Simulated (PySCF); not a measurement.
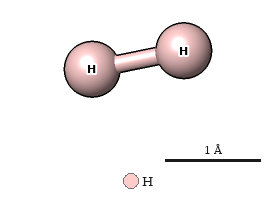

Starting structure of H2 (charge +1, multiplicity 2). Style: ball-and-stick. Shown at a tilt.

The start comes from GFN2-xTB.

Method: PySCF 2.14.0, density-fitted response routines, PBE0-D3(BJ)/def2-SVP geometry optimisation, gas phase.

```xyz
2

H     0.5154   -0.0092   -0.0016
H    -0.5099    0.0117   -0.0267
```

What does the optimiser find from here?

Answer. After 2 geometry steps the energy has fallen by 2.68 kJ/mol. Largest force component: 0.79 eV/Å at the start, 0.0084 eV/Å at the end. The largest moves after the best rigid fit, 0.038 Å, are those of H1 and H2. Some distances before and after: H1–H2 1.026 → 1.102 Å. The run took about 0.4 core-seconds on a shared host.

Step by step:

```
step  E − E(0), kJ/mol  largest force component, eV/Å
   0              0.00                         0.7857
   1             -2.67                         0.0464
   2             -2.68                         0.0084
```

The structure at the end:

```xyz
2

H     0.5536   -0.0100   -0.0007
H    -0.5481    0.0125   -0.0276
```
